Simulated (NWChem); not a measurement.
SiH2F2: energy and gradient calculation

SiH2F2, set up with PKZB/6-311G, RKS, dispersion D3(0) (NWChem 7.3.0).

The geometry comes from this level: GFN2-xTB.

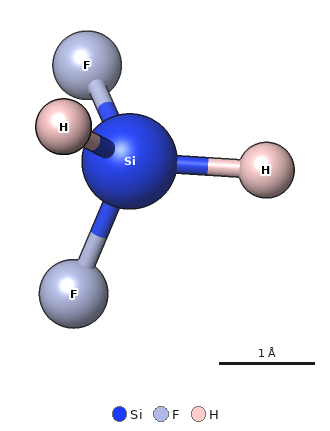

Figure 1. The structure (ball-and-stick view, seen at a tilt). Bond lengths as drawn: F–Si 1.59 Å and H–Si 1.44 Å.

### Input
```
start input
title "F2H2Si"
memory total 2200 mb

geometry
  zmatrix
    Si
    F 1 r2
    F 1 r3 2 a3
    H 1 r4 3 a4 2 d4
    H 1 r5 4 a5 2 d5
  variables
    r2 1.594086
    r3 1.593871
    a3 102.98884
    r4 1.442356
    a4 107.94831
    d4 113.95169
    r5 1.442934
    a5 120.75254
    d5 124.58347
  end
end

basis spherical bse
  Si library 6-311G
  F library 6-311G
  H library 6-311G
end

basis "cd basis" spherical
  Si library "weigend coulomb fitting"
  F library "weigend coulomb fitting"
  H library "weigend coulomb fitting"
end

dft
  xc xpkzb99 cpkzb99
  mult 1
  disp vdw 3
  grid medium
  convergence energy 1e-08
  direct
  iterations 50
  print low
end

task dft gradient
```

Run on 1 thread of AMD EPYC (Zen 3), 24 GiB of memory available, shared host.

Launched with:
```bash
nwchem input.nw > input.out
```

### Output
```
Northwest Computational Chemistry Package (NWChem) 7.3.0
             --------------------------------------------------------

           Job information
           ---------------

    nwchem branch   = 7.3.0
    use scalapack   = T
    input           = input.nw
    prefix          = input.
    data base       = ./input.db
    status          = startup
    nproc           =        1

           Memory information
           ------------------

    heap     =     72089600 doubles =      550.0 Mbytes
    stack    =     72089597 doubles =      550.0 Mbytes
    global   =    144179200 doubles =     1100.0 Mbytes (distinct from heap & stack)
    total    =    288358397 doubles =     2200.0 Mbytes
    verify   = yes
    hardfail = no

           Directory information
           ---------------------

  0 permanent = .
  0 scratch   = .

                                NWChem Input Module
                                -------------------

                                      F2H2Si
                                      ------

 Scaling coordinates for geometry "geometry" by  1.889725989
 (inverse scale =  0.529177249)

 C2V symmetry detected

                             Geometry "geometry" -> ""
                             -------------------------

 Output coordinates in angstroms (scale by  1.889725989 to convert to a.u.)

  No.       Tag          Charge          X              Y              Z
 ---- ---------------- ---------- -------------- -------------- --------------
    1 Si                  14.0000     0.00000000     0.00000000    -0.48343920
    2 F                    9.0000    -1.24736393     0.00000000     0.50895722
    3 F                    9.0000     1.24736393     0.00000000     0.50895722
    4 H                    1.0000     0.00000000     1.25407715    -1.19654063
    5 H                    1.0000     0.00000000    -1.25407715    -1.19654063

      Atomic Mass
      -----------

      Si                27.976930
      F                 18.998400
      H                  1.007825

 Effective nuclear repulsion energy (a.u.)     119.0767135731

            Nuclear Dipole moment (a.u.)
            ----------------------------
        X                 Y               Z
 ---------------- ---------------- ----------------
     0.0000000000     0.0000000000    -0.0000000000

      Symmetry information
      --------------------

 Group name             C2v
 Group number             16
 Group order               4
 No. of unique centers     3

      Symmetry unique atoms

     1    2    4

                                Z-matrix (user)
                                --------

 Units are Angstrom for bonds and degrees for angles

      Type          Name      I     J     K     L     M      Value
      ----------- --------  ----- ----- ----- ----- ----- ----------
    1 Stretch      r2          2     1                       1.59398
    2 Stretch      r3          3     1                       1.59398
    3 Bend         a3          3     1     2               102.98884
    4 Stretch      r4          4     1                       1.44264
    5 Bend         a4          4     1     3               107.92354
    6 Torsion      d4          4     1     3     2         113.98797
    7 Stretch      r5          5     1                       1.44264
    8 Bend         a5          5     1     4               120.75259
    9 Torsion      d5          5     1     4     2         124.66785

            XYZ format geometry
            -------------------
     5
 geometry
 Si                    0.00000000     0.00000000    -0.48343920
 F                    -1.24736393     0.00000000     0.50895722
 F                     1.24736393     0.00000000     0.50895722
 H                     0.00000000     1.25407715    -1.19654063
 H                     0.00000000    -1.25407715    -1.19654063

 ==============================================================================
                                internuclear distances
 ------------------------------------------------------------------------------
       center one      |      center two      | atomic units |  angstroms
 ------------------------------------------------------------------------------
    2 F                |   1 Si               |     3.01218  |     1.59398
    3 F                |   1 Si               |     3.01218  |     1.59398
    4 H                |   1 Si               |     2.72620  |     1.44264
    5 H                |   1 Si               |     2.72620  |     1.44264
 ------------------------------------------------------------------------------
                         number of included internuclear distances:          4
 ==============================================================================

 ==============================================================================
                                 internuclear angles
 ------------------------------------------------------------------------------
        center 1       |       center 2       |       center 3       |  degrees
 ------------------------------------------------------------------------------
    2 F                |   1 Si               |   3 F                |   102.99
    2 F                |   1 Si               |   4 H                |   107.92
    2 F                |   1 Si               |   5 H                |   107.92
    3 F                |   1 Si               |   4 H                |   107.92
    3 F                |   1 Si               |   5 H                |   107.92
    4 H                |   1 Si               |   5 H                |   120.75
 ------------------------------------------------------------------------------
                            number of included internuclear angles:          6
 ==============================================================================

                      Basis "ao basis" -> "" (spherical)
                      -----
  [basis functions not shown]

 Summary of "ao basis" -> "" (spherical)
 ------------------------------------------------------------------------------
       Tag                 Description            Shells   Functions and Types
 ---------------- ------------------------------  ------  ---------------------
 Si                          6-311G                 11       21   6s5p
 F                           6-311G                  7       13   4s3p
 H                           6-311G                  3        3   3s

                      Basis "cd basis" -> "" (spherical)
                      -----
  [basis functions not shown]

 Summary of "cd basis" -> "" (spherical)
 ------------------------------------------------------------------------------
       Tag                 Description            Shells   Functions and Types
 ---------------- ------------------------------  ------  ---------------------
 Si                 weigend coulomb fitting         17       51   8s4p3d1f1g
 F                  weigend coulomb fitting         15       49   6s4p3d1f1g
 H                  weigend coulomb fitting          5       11   3s1p1d

                                 NWChem DFT Module
                                 -----------------

                                      F2H2Si

  Caching 1-el integrals
 ------------------------------------------------------------------------
  vdw 3: scaling factors not available                   0
 ------------------------------------------------------------------------
 ------------------------------------------------------------------------
  current input line :
    48: task dft gradient
 ------------------------------------------------------------------------
 ------------------------------------------------------------------------
 This error has not yet been assigned to a category
 ------------------------------------------------------------------------

0: vdw 3: scaling factors not available:Received an Error in Communication
  Errorcode: -1
```

### What the run reported

- outcome: refused by the program

### Diagnosis

Some settings of this run were drawn to be unusual or wrong (dispersion set to D3(0) (from none)). The program refused the input: “vdw 3: scaling factors not available”

Run time: the NWChem run behind this (5 atoms in its input) lasted 0.65 s of wall time on one thread of AMD EPYC 7B13 (Zen 3). The machine was shared, so the time is rough.
